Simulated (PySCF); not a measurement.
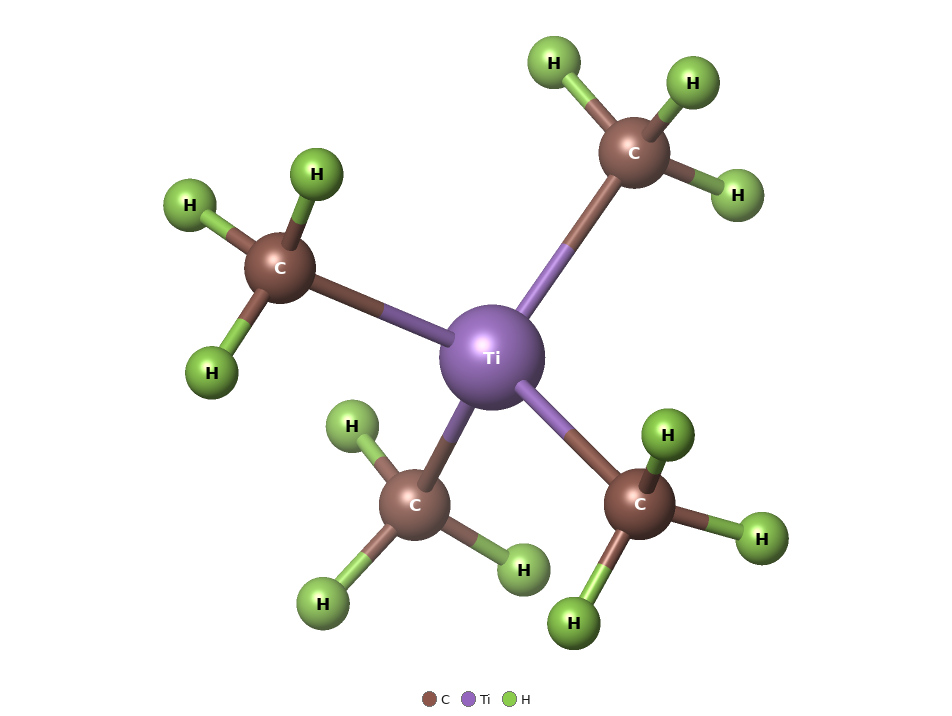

The species is neutral and a spin singlet. The computed structure is the end point of a GFN2-xTB optimisation. No frequency run is at hand to confirm it as a minimum. Level of theory: CAM-B3LYP/def2-SVPD, gas phase (PySCF 2.14.0). Excitations: vertical, linear response.

What does the calculation give?

The species is C₄H₁₂Ti (`[CH3][Ti]([CH3])([CH3])[CH3]`).
- dipole moment: 0.00 D
- HOMO energy (Kohn–Sham orbital): −9.09 eV
- LUMO energy (Kohn–Sham orbital): −0.37 eV
- HOMO–LUMO gap: 8.71 eV
- mean static polarisability: 96.6 bohr³
- lowest vertical singlet excitation: 3.72 eV
- its oscillator strength: 0.000

The geometry is semi-empirical. Around Ti such bond lengths and angles can be off by a tenth of an ångström or more and by several degrees, and values that hang on the shape move with them.

Cost: the TDDFT CAM-B3LYP/def2-SVPD run behind this (17 atoms in its input) took 41 s of wall time on one thread (processor not recorded).
